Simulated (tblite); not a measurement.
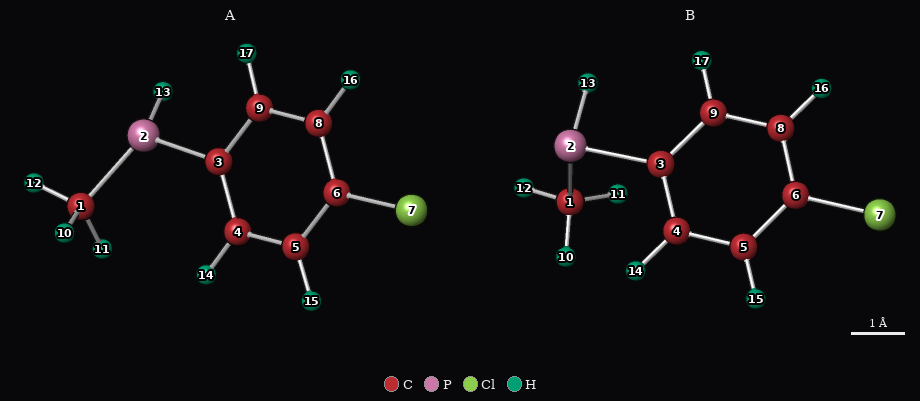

Two geometries of C7H8ClP, drawn at one scale. One is the start of a relaxation, the other its converged end. Style: ball-and-stick. Shown at a tilt.

All numbers below come from GFN2-xTB geometry optimisation, gas phase in tblite 0.8.0. 

**Which geometry has the lower energy?**

Structure B is the relaxed one. H11 moves most after the best rigid fit: 1.50 Å. Largest moves by element: H 1.50 Å, P 1.06 Å, C 0.76 Å, Cl 0.71 Å. Among the contacts that change: C1–H10 1.129 → 1.089 Å, P2–H13 1.435 → 1.401 Å, C1–P2 1.825 → 1.856 Å, C8–H16 1.109 → 1.079 Å. Bond angles that change, for instance: C1–P2–H13 115.9° → 95.4°, C3–P2–H13 112.9° → 94.8°, C1–P2–C3 114.9° → 98.2°. Over 137 geometry steps the energy falls by 106.4 kJ/mol. Cost: 1 s on 1 thread of Arm Neoverse V2 (shared host).
